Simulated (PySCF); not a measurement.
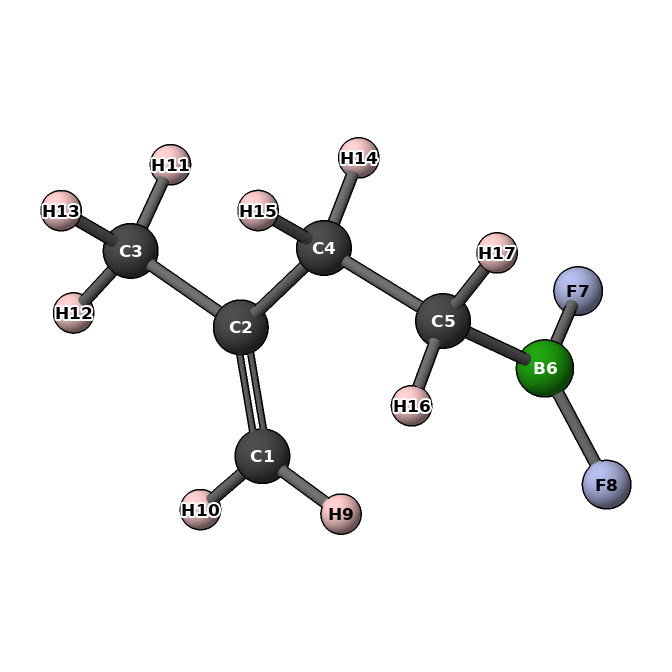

The questions are on isotropic NMR shieldings of the C atoms. The geometry was computed by an optimisation with PBE0-D3(BJ)/def2-SVP. No frequency run is at hand to confirm it as a minimum. Properties computed with GIAO PBE0/pcSseg-1 NMR shielding, non-relativistic, IEF-PCM methanol (PySCF 2.14.0).

Give the isotropic NMR shieldings of the C atoms atom by atom.

```json
{"atom": "C1", "σ (ppm)": "71.9"}
{"atom": "C2", "σ (ppm)": "23.3"}
{"atom": "C3", "σ (ppm)": "158.4"}
{"atom": "C4", "σ (ppm)": "151.9"}
{"atom": "C5", "σ (ppm)": "173.6"}
```

Run time: the PBE0/pcSseg-1 NMR shielding run behind this (17 atoms in its input) took 25 s (wall time) on one thread of Arm Neoverse V2, with a peak memory of 1.1 GiB. The host was shared with other jobs.
